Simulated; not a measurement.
**Molecular dynamics of SnH3ClF (part 1 of 3)**

The run: molecular dynamics of SnH3ClF, multiplicity 2. Method and program: UHF/def2-SVP.

It belongs to a series of runs on one base structure; here: dynamics from the highest image of the converged band. Figures and captions count atoms from 1; the log counts them from 0 in places.

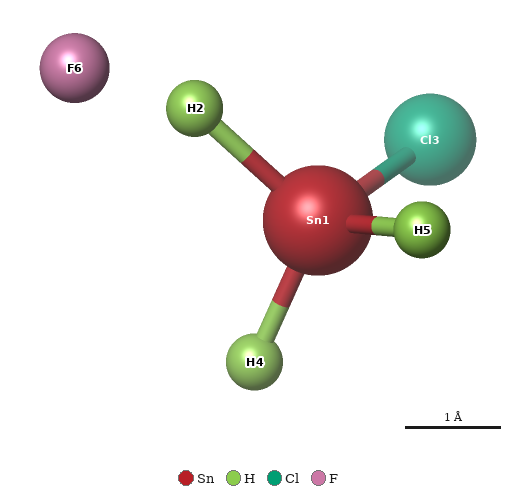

Fig. 1: The input geometry (ball-and-stick view, seen at a tilt; atoms are numbered from 1 in the order of the input). Sticks mark near contacts.

## The input
```yaml
crystal:
  periodic: [false, false, false]
  atoms:
    - { symbol: Sn, position_ang: [-0.019463, -0.030922, 0.049178] }
    - { symbol: H, position_ang: [0.161234, -0.128528, 1.82502] }
    - { symbol: Cl, position_ang: [2.165549, -0.03607, -0.831703] }
    - { symbol: H, position_ang: [-0.738469, 1.444145, -0.387144] }
    - { symbol: H, position_ang: [-0.813104, -1.404511, -0.560091] }
    - { symbol: F, position_ang: [-0.122148, 0.155886, 3.14344] }
magnetization:
  spin_polarized: true
  initial_magnetization: 1
basis:
  gaussian: { orbitals: def2-SVP }
hamiltonian:
  xc: hf
md:
  timestep: 0.5
  n_steps: 200
  ensemble: nve
  temperature: 100.0
  initial_velocities: maxwell_boltzmann
  seed: 7626
```

Launch command:
```bash
dft run input.yaml --threads 1 --pin off --max-ram 2048MiB --backend cpu --events-out ev --progress --plain --runs-dir out
```

## Log
```
Engine: dft, aarch64-unknown-linux-gnu
Functional definition: HF
  exchange = exact_x
  correlation = 0
844 factors; integrals over basis functions are off by at most 3.3e-4 eV
mean field evaluation 1: about -21050.1975 eV, gradient 2.4e1 eV
mean field evaluation 2: about -21050.2554 eV, gradient 2.4e1 eV
mean field evaluation 4: about -21053.6896 eV, gradient 3.8e0 eV
mean field evaluation 8: about -21054.3159 eV, gradient 3.8e-1 eV
mean field evaluation 16: about -21054.3200 eV, gradient 1.7e-5 eV
mean field evaluation 32: about -21053.0615 eV, gradient 5.4e-1 eV
mean field evaluation 64: about -21053.8461 eV, gradient 1.5e0 eV
mean field evaluation 96: about -21053.0599 eV, gradient 1.8e-1 eV
mean field -21054.31999810 eV, -773.7319887994 hartree, gradient 1.7e-5 eV, S^2 0.793279; 0 other end points of the search recorded, 0 dependent functions left out
the calculation of the forces begins
reference -21054.31999810 eV, -773.7319887994 hartree; 26, 25 occupied and 47, 48 virtual orbitals, 844 factors
md step     0: t =     0.00 fs  T =   100.0 K  F+E_penalty+E_count = -21054.31999810 eV  E_kin = 0.051704 eV  conserved = -21054.26829410 eV  (160 SCF iters)
these checks for a lower state are left out or cut short: starts, cluster_reference, orbital_swaps, neighbouring_geometries, increment
844 factors; integrals over basis functions are off by at most 3.3e-4 eV
mean field -21054.31952914 eV, -773.7319715656 hartree, gradient 8.4e-5 eV, S^2 0.794396; 0 other end points of the search recorded, 0 dependent functions left out
the calculation of the forces begins
reference -21054.31952914 eV, -773.7319715656 hartree; 26, 25 occupied and 47, 48 virtual orbitals, 844 factors
md step     1: t =     0.50 fs  T =    99.1 K  F+E_penalty+E_count = -21054.31952914 eV  E_kin = 0.051241 eV  conserved = -21054.26828808 eV  (59 SCF iters)
[... from here on the SCF iterations and repeated set-up lines of each step are left out, up to the last step ...]
md step     2: t =     1.00 fs  T =    97.1 K  F+E_penalty+E_count = -21054.31849658 eV  E_kin = 0.050224 eV  conserved = -21054.26827281 eV  (58 SCF iters)
md step     3: t =     1.50 fs  T =    94.6 K  F+E_penalty+E_count = -21054.31713751 eV  E_kin = 0.048890 eV  conserved = -21054.26824787 eV  (60 SCF iters)
md step     4: t =     2.00 fs  T =    92.1 K  F+E_penalty+E_count = -21054.31583987 eV  E_kin = 0.047626 eV  conserved = -21054.26821340 eV  (58 SCF iters)
md step     5: t =     2.50 fs  T =    90.8 K  F+E_penalty+E_count = -21054.31514065 eV  E_kin = 0.046972 eV  conserved = -21054.26816891 eV  (64 SCF iters)
md step     6: t =     3.00 fs  T =    92.1 K  F+E_penalty+E_count = -21054.31573741 eV  E_kin = 0.047627 eV  conserved = -21054.26811067 eV  (60 SCF iters)
md step     7: t =     3.50 fs  T =    97.7 K  F+E_penalty+E_count = -21054.31854305 eV  E_kin = 0.050513 eV  conserved = -21054.26803015 eV  (60 SCF iters)
md step     8: t =     4.00 fs  T =   110.1 K  F+E_penalty+E_count = -21054.32482376 eV  E_kin = 0.056915 eV  conserved = -21054.26790871 eV  (63 SCF iters)
md step     9: t =     4.50 fs  T =   133.0 K  F+E_penalty+E_count = -21054.33649597 eV  E_kin = 0.068786 eV  conserved = -21054.26771027 eV  (62 SCF iters)
md step    10: t =     5.00 fs  T =   172.8 K  F+E_penalty+E_count = -21054.35670058 eV  E_kin = 0.089331 eV  conserved = -21054.26736956 eV  (65 SCF iters)
md step    11: t =     5.50 fs  T =   240.0 K  F+E_penalty+E_count = -21054.39084189 eV  E_kin = 0.124064 eV  conserved = -21054.26677807 eV  (62 SCF iters)
md step    12: t =     6.00 fs  T =   353.0 K  F+E_penalty+E_count = -21054.44831353 eV  E_kin = 0.182523 eV  conserved = -21054.26579019 eV  (60 SCF iters)
md step    13: t =     6.50 fs  T =   542.5 K  F+E_penalty+E_count = -21054.54482997 eV  E_kin = 0.280497 eV  conserved = -21054.26433260 eV  (52 SCF iters)
md step    14: t =     7.00 fs  T =   852.8 K  F+E_penalty+E_count = -21054.70373438 eV  E_kin = 0.440937 eV  conserved = -21054.26279766 eV  (49 SCF iters)
md step    15: t =     7.50 fs  T =  1330.5 K  F+E_penalty+E_count = -21054.95068383 eV  E_kin = 0.687944 eV  conserved = -21054.26274012 eV  (44 SCF iters)
md step    16: t =     8.00 fs  T =  1980.8 K  F+E_penalty+E_count = -21055.29166085 eV  E_kin = 1.024161 eV  conserved = -21054.26749994 eV  (41 SCF iters)
md step    17: t =     8.50 fs  T =  2672.9 K  F+E_penalty+E_count = -21055.66458556 eV  E_kin = 1.382015 eV  conserved = -21054.28257013 eV  (41 SCF iters)
md step    18: t =     9.00 fs  T =  3005.0 K  F+E_penalty+E_count = -21055.86562627 eV  E_kin = 1.553686 eV  conserved = -21054.31193984 eV  (41 SCF iters)
md step    19: t =     9.50 fs  T =  2338.2 K  F+E_penalty+E_count = -21055.53960042 eV  E_kin = 1.208960 eV  conserved = -21054.33064060 eV  (39 SCF iters)
md step    20: t =    10.00 fs  T =   737.4 K  F+E_penalty+E_count = -21054.64249761 eV  E_kin = 0.381247 eV  conserved = -21054.26125091 eV  (39 SCF iters)
md step    21: t =    10.50 fs  T =   142.0 K  F+E_penalty+E_count = -21054.28379554 eV  E_kin = 0.073409 eV  conserved = -21054.21038641 eV  (40 SCF iters)
md step    22: t =    11.00 fs  T =  1499.2 K  F+E_penalty+E_count = -21055.08100394 eV  E_kin = 0.775122 eV  conserved = -21054.30588173 eV  (43 SCF iters)
md step    23: t =    11.50 fs  T =  2818.0 K  F+E_penalty+E_count = -21055.78500012 eV  E_kin = 1.457002 eV  conserved = -21054.32799771 eV  (41 SCF iters)
md step    24: t =    12.00 fs  T =  2970.7 K  F+E_penalty+E_count = -21055.83342973 eV  E_kin = 1.535968 eV  conserved = -21054.29746135 eV  (42 SCF iters)
md step    25: t =    12.50 fs  T =  2408.3 K  F+E_penalty+E_count = -21055.51972613 eV  E_kin = 1.245199 eV  conserved = -21054.27452666 eV  (41 SCF iters)
md step    26: t =    13.00 fs  T =  1699.5 K  F+E_penalty+E_count = -21055.14371292 eV  E_kin = 0.878730 eV  conserved = -21054.26498272 eV  (47 SCF iters)
md step    27: t =    13.50 fs  T =  1109.1 K  F+E_penalty+E_count = -21054.83634363 eV  E_kin = 0.573465 eV  conserved = -21054.26287852 eV  (48 SCF iters)
md step    28: t =    14.00 fs  T =   695.4 K  F+E_penalty+E_count = -21054.62332568 eV  E_kin = 0.359558 eV  conserved = -21054.26376770 eV  (52 SCF iters)
md step    29: t =    14.50 fs  T =   431.0 K  F+E_penalty+E_count = -21054.48808982 eV  E_kin = 0.222826 eV  conserved = -21054.26526367 eV  (53 SCF iters)
md step    30: t =    15.00 fs  T =   270.4 K  F+E_penalty+E_count = -21054.40626763 eV  E_kin = 0.139819 eV  conserved = -21054.26644859 eV  (55 SCF iters)
md step    31: t =    15.50 fs  T =   177.1 K  F+E_penalty+E_count = -21054.35877342 eV  E_kin = 0.091591 eV  conserved = -21054.26718205 eV  (52 SCF iters)
md step    32: t =    16.00 fs  T =   128.0 K  F+E_penalty+E_count = -21054.33375563 eV  E_kin = 0.066203 eV  conserved = -21054.26755277 eV  (53 SCF iters)
md step    33: t =    16.50 fs  T =   111.3 K  F+E_penalty+E_count = -21054.32520415 eV  E_kin = 0.057560 eV  conserved = -21054.26764396 eV  (49 SCF iters)
md step    34: t =    17.00 fs  T =   124.1 K  F+E_penalty+E_count = -21054.33164845 eV  E_kin = 0.064173 eV  conserved = -21054.26747581 eV  (52 SCF iters)
md step    35: t =    17.50 fs  T =   171.8 K  F+E_penalty+E_count = -21054.35584059 eV  E_kin = 0.088842 eV  conserved = -21054.26699898 eV  (49 SCF iters)
md step    36: t =    18.00 fs  T =   269.7 K  F+E_penalty+E_count = -21054.40553080 eV  E_kin = 0.139423 eV  conserved = -21054.26610816 eV  (55 SCF iters)
md step    37: t =    18.50 fs  T =   445.6 K  F+E_penalty+E_count = -21054.49511365 eV  E_kin = 0.230384 eV  conserved = -21054.26472989 eV  (50 SCF iters)
md step    38: t =    19.00 fs  T =   742.1 K  F+E_penalty+E_count = -21054.64681070 eV  E_kin = 0.383681 eV  conserved = -21054.26312943 eV  (52 SCF iters)
md step    39: t =    19.50 fs  T =  1207.7 K  F+E_penalty+E_count = -21054.88694464 eV  E_kin = 0.624425 eV  conserved = -21054.26252007 eV  (46 SCF iters)
md step    40: t =    20.00 fs  T =  1862.5 K  F+E_penalty+E_count = -21055.22865690 eV  E_kin = 0.962980 eV  conserved = -21054.26567648 eV  (44 SCF iters)
md step    41: t =    20.50 fs  T =  2619.1 K  F+E_penalty+E_count = -21055.63163500 eV  E_kin = 1.354179 eV  conserved = -21054.27745636 eV  (41 SCF iters)
md step    42: t =    21.00 fs  T =  3153.1 K  F+E_penalty+E_count = -21055.93400070 eV  E_kin = 1.630302 eV  conserved = -21054.30369861 eV  (40 SCF iters)
md step    43: t =    21.50 fs  T =  2835.7 K  F+E_penalty+E_count = -21055.79919519 eV  E_kin = 1.466151 eV  conserved = -21054.33304446 eV  (39 SCF iters)
md step    44: t =    22.00 fs  T =  1344.0 K  F+E_penalty+E_count = -21054.98733966 eV  E_kin = 0.694901 eV  conserved = -21054.29243830 eV  (38 SCF iters)
md step    45: t =    22.50 fs  T =   202.7 K  F+E_penalty+E_count = -21054.30641072 eV  E_kin = 0.104808 eV  conserved = -21054.20160279 eV  (39 SCF iters)
md step    46: t =    23.00 fs  T =  1193.8 K  F+E_penalty+E_count = -21054.89803067 eV  E_kin = 0.617248 eV  conserved = -21054.28078310 eV  (40 SCF iters)
md step    47: t =    23.50 fs  T =  2806.3 K  F+E_penalty+E_count = -21055.78523163 eV  E_kin = 1.450976 eV  conserved = -21054.33425581 eV  (40 SCF iters)
md step    48: t =    24.00 fs  T =  3291.5 K  F+E_penalty+E_count = -21056.01005650 eV  E_kin = 1.701826 eV  conserved = -21054.30823077 eV  (42 SCF iters)
md step    49: t =    24.50 fs  T =  2831.0 K  F+E_penalty+E_count = -21055.74448788 eV  E_kin = 1.463721 eV  conserved = -21054.28076727 eV  (42 SCF iters)
md step    50: t =    25.00 fs  T =  2066.1 K  F+E_penalty+E_count = -21055.33607818 eV  E_kin = 1.068277 eV  conserved = -21054.26780136 eV  (44 SCF iters)
md step    51: t =    25.50 fs  T =  1358.3 K  F+E_penalty+E_count = -21054.96606640 eV  E_kin = 0.702293 eV  conserved = -21054.26377310 eV  (50 SCF iters)
md step    52: t =    26.00 fs  T =   825.4 K  F+E_penalty+E_count = -21054.69046730 eV  E_kin = 0.426786 eV  conserved = -21054.26368105 eV  (52 SCF iters)
md step    53: t =    26.50 fs  T =   471.3 K  F+E_penalty+E_count = -21054.50840347 eV  E_kin = 0.243671 eV  conserved = -21054.26473286 eV  (51 SCF iters)
md step    54: t =    27.00 fs  T =   265.7 K  F+E_penalty+E_count = -21054.40295460 eV  E_kin = 0.137361 eV  conserved = -21054.26559317 eV  (51 SCF iters)
md step    55: t =    27.50 fs  T =   183.3 K  F+E_penalty+E_count = -21054.36058694 eV  E_kin = 0.094772 eV  conserved = -21054.26581481 eV  (47 SCF iters)
md step    56: t =    28.00 fs  T =   217.7 K  F+E_penalty+E_count = -21054.37784466 eV  E_kin = 0.112536 eV  conserved = -21054.26530894 eV  (47 SCF iters)
md step    57: t =    28.50 fs  T =   384.1 K  F+E_penalty+E_count = -21054.46275762 eV  E_kin = 0.198617 eV  conserved = -21054.26414030 eV  (56 SCF iters)
md step    58: t =    29.00 fs  T =   717.5 K  F+E_penalty+E_count = -21054.63375996 eV  E_kin = 0.370971 eV  conserved = -21054.26278899 eV  (54 SCF iters)
md step    59: t =    29.50 fs  T =  1256.8 K  F+E_penalty+E_count = -21054.91251779 eV  E_kin = 0.649799 eV  conserved = -21054.26271857 eV  (49 SCF iters)
md step    60: t =    30.00 fs  T =  2003.9 K  F+E_penalty+E_count = -21055.30287207 eV  E_kin = 1.036112 eV  conserved = -21054.26675959 eV  (46 SCF iters)
md step    61: t =    30.50 fs  T =  2841.9 K  F+E_penalty+E_count = -21055.74918042 eV  E_kin = 1.469362 eV  conserved = -21054.27981865 eV  (41 SCF iters)
md step    62: t =    31.00 fs  T =  3403.6 K  F+E_penalty+E_count = -21056.06786973 eV  E_kin = 1.759789 eV  conserved = -21054.30808064 eV  (41 SCF iters)
md step    63: t =    31.50 fs  T =  3012.7 K  F+E_penalty+E_count = -21055.89570341 eV  E_kin = 1.557678 eV  conserved = -21054.33802520 eV  (50 SCF iters)
md step    64: t =    32.00 fs  T =  1390.3 K  F+E_penalty+E_count = -21055.00672964 eV  E_kin = 0.718858 eV  conserved = -21054.28787134 eV  (40 SCF iters)
md step    65: t =    32.50 fs  T =   292.9 K  F+E_penalty+E_count = -21054.34780971 eV  E_kin = 0.151418 eV  conserved = -21054.19639168 eV  (42 SCF iters)
md step    66: t =    33.00 fs  T =  1466.7 K  F+E_penalty+E_count = -21055.04900421 eV  E_kin = 0.758330 eV  conserved = -21054.29067425 eV  (40 SCF iters)
md step    67: t =    33.50 fs  T =  3098.8 K  F+E_penalty+E_count = -21055.94025612 eV  E_kin = 1.602211 eV  conserved = -21054.33804550 eV  (41 SCF iters)
md step    68: t =    34.00 fs  T =  3479.4 K  F+E_penalty+E_count = -21056.10688364 eV  E_kin = 1.798977 eV  conserved = -21054.30790632 eV  (41 SCF iters)
md step    69: t =    34.50 fs  T =  2908.4 K  F+E_penalty+E_count = -21055.78419917 eV  E_kin = 1.503745 eV  conserved = -21054.28045419 eV  (40 SCF iters)
md step    70: t =    35.00 fs  T =  2051.7 K  F+E_penalty+E_count = -21055.32867788 eV  E_kin = 1.060812 eV  conserved = -21054.26786540 eV  (47 SCF iters)
md step    71: t =    35.50 fs  T =  1272.2 K  F+E_penalty+E_count = -21054.92146538 eV  E_kin = 0.657790 eV  conserved = -21054.26367556 eV  (50 SCF iters)
md step    72: t =    36.00 fs  T =   699.0 K  F+E_penalty+E_count = -21054.62449793 eV  E_kin = 0.361434 eV  conserved = -21054.26306349 eV  (55 SCF iters)
md step    73: t =    36.50 fs  T =   354.5 K  F+E_penalty+E_count = -21054.44679894 eV  E_kin = 0.183293 eV  conserved = -21054.26350551 eV  (55 SCF iters)
md step    74: t =    37.00 fs  T =   229.0 K  F+E_penalty+E_count = -21054.38206077 eV  E_kin = 0.118392 eV  conserved = -21054.26366891 eV  (45 SCF iters)
md step    75: t =    37.50 fs  T =   319.1 K  F+E_penalty+E_count = -21054.42813269 eV  E_kin = 0.164998 eV  conserved = -21054.26313498 eV  (65 SCF iters)
md step    76: t =    38.00 fs  T =   639.5 K  F+E_penalty+E_count = -21054.59302627 eV  E_kin = 0.330632 eV  conserved = -21054.26239433 eV  (52 SCF iters)
md step    77: t =    38.50 fs  T =  1208.7 K  F+E_penalty+E_count = -21054.88783117 eV  E_kin = 0.624930 eV  conserved = -21054.26290144 eV  (46 SCF iters)
md step    78: t =    39.00 fs  T =  2008.7 K  F+E_penalty+E_count = -21055.30572338 eV  E_kin = 1.038604 eV  conserved = -21054.26711949 eV  (48 SCF iters)
md step    79: t =    39.50 fs  T =  2911.0 K  F+E_penalty+E_count = -21055.78481409 eV  E_kin = 1.505111 eV  conserved = -21054.27970341 eV  (41 SCF iters)
md step    80: t =    40.00 fs  T =  3550.7 K  F+E_penalty+E_count = -21056.14330166 eV  E_kin = 1.835871 eV  conserved = -21054.30743044 eV  (40 SCF iters)
md step    81: t =    40.50 fs  T =  3244.2 K  F+E_penalty+E_count = -21056.01734708 eV  E_kin = 1.677398 eV  conserved = -21054.33994935 eV  (40 SCF iters)
md step    82: t =    41.00 fs  T =  1623.3 K  F+E_penalty+E_count = -21055.13543806 eV  E_kin = 0.839288 eV  conserved = -21054.29614961 eV  (38 SCF iters)
md step    83: t =    41.50 fs  T =   370.8 K  F+E_penalty+E_count = -21054.38530630 eV  E_kin = 0.191717 eV  conserved = -21054.19358965 eV  (39 SCF iters)
md step    84: t =    42.00 fs  T =  1466.4 K  F+E_penalty+E_count = -21055.04342679 eV  E_kin = 0.758179 eV  conserved = -21054.28524812 eV  (39 SCF iters)
md step    85: t =    42.50 fs  T =  3184.8 K  F+E_penalty+E_count = -21055.98791112 eV  E_kin = 1.646691 eV  conserved = -21054.34122007 eV  (39 SCF iters)
md step    86: t =    43.00 fs  T =  3630.8 K  F+E_penalty+E_count = -21056.18862449 eV  E_kin = 1.877276 eV  conserved = -21054.31134803 eV  (52 SCF iters)
md step    87: t =    43.50 fs  T =  3049.3 K  F+E_penalty+E_count = -21055.85896115 eV  E_kin = 1.576597 eV  conserved = -21054.28236371 eV  (43 SCF iters)
md step    88: t =    44.00 fs  T =  2139.0 K  F+E_penalty+E_count = -21055.37468513 eV  E_kin = 1.105954 eV  conserved = -21054.26873087 eV  (47 SCF iters)
md step    89: t =    44.50 fs  T =  1298.1 K  F+E_penalty+E_count = -21054.93488638 eV  E_kin = 0.671159 eV  conserved = -21054.26372768 eV  (51 SCF iters)
md step    90: t =    45.00 fs  T =   685.2 K  F+E_penalty+E_count = -21054.61660432 eV  E_kin = 0.354292 eV  conserved = -21054.26231198 eV  (53 SCF iters)
md step    91: t =    45.50 fs  T =   349.4 K  F+E_penalty+E_count = -21054.44274912 eV  E_kin = 0.180644 eV  conserved = -21054.26210550 eV  (63 SCF iters)
md step    92: t =    46.00 fs  T =   300.8 K  F+E_penalty+E_count = -21054.41753486 eV  E_kin = 0.155530 eV  conserved = -21054.26200446 eV  (54 SCF iters)
md step    93: t =    46.50 fs  T =   543.0 K  F+E_penalty+E_count = -21054.54268919 eV  E_kin = 0.280770 eV  conserved = -21054.26191916 eV  (64 SCF iters)
md step    94: t =    47.00 fs  T =  1075.4 K  F+E_penalty+E_count = -21054.81874647 eV  E_kin = 0.556000 eV  conserved = -21054.26274651 eV  (58 SCF iters)
md step    95: t =    47.50 fs  T =  1868.1 K  F+E_penalty+E_count = -21055.23219155 eV  E_kin = 0.965894 eV  conserved = -21054.26629758 eV  (48 SCF iters)
md step    96: t =    48.00 fs  T =  2807.0 K  F+E_penalty+E_count = -21055.72787886 eV  E_kin = 1.451344 eV  conserved = -21054.27653498 eV  (43 SCF iters)
md step    97: t =    48.50 fs  T =  3583.7 K  F+E_penalty+E_count = -21056.15323438 eV  E_kin = 1.852926 eV  conserved = -21054.30030815 eV  (42 SCF iters)
md step    98: t =    49.00 fs  T =  3574.3 K  F+E_penalty+E_count = -21056.18330592 eV  E_kin = 1.848047 eV  conserved = -21054.33525916 eV  (39 SCF iters)
md step    99: t =    49.50 fs  T =  2207.5 K  F+E_penalty+E_count = -21055.45956612 eV  E_kin = 1.141341 eV  conserved = -21054.31822547 eV  (39 SCF iters)
md step   100: t =    50.00 fs  T =   619.2 K  F+E_penalty+E_count = -21054.52402282 eV  E_kin = 0.320168 eV  conserved = -21054.20385493 eV  (41 SCF iters)
md step   101: t =    50.50 fs  T =  1200.6 K  F+E_penalty+E_count = -21054.87643891 eV  E_kin = 0.620769 eV  conserved = -21054.25566999 eV  (40 SCF iters)
md step   102: t =    51.00 fs  T =  3019.7 K  F+E_penalty+E_count = -21055.90163092 eV  E_kin = 1.561327 eV  conserved = -21054.34030392 eV  (40 SCF iters)
md step   103: t =    51.50 fs  T =  3775.9 K  F+E_penalty+E_count = -21056.27235633 eV  E_kin = 1.952289 eV  conserved = -21054.32006731 eV  (40 SCF iters)
md step   104: t =    52.00 fs  T =  3344.9 K  F+E_penalty+E_count = -21056.01724676 eV  E_kin = 1.729440 eV  conserved = -21054.28780681 eV  (41 SCF iters)
md step   105: t =    52.50 fs  T =  2443.2 K  F+E_penalty+E_count = -21055.53431932 eV  E_kin = 1.263222 eV  conserved = -21054.27109720 eV  (43 SCF iters)
md step   106: t =    53.00 fs  T =  1546.6 K  F+E_penalty+E_count = -21055.06416016 eV  E_kin = 0.799633 eV  conserved = -21054.26452728 eV  (50 SCF iters)
```

Cost: the run behind this (6 atoms in its input) needed 5.8 min on one thread of Arm Neoverse V1, with a peak memory of 0.19 GiB. The host was shared, and the program was a development build.
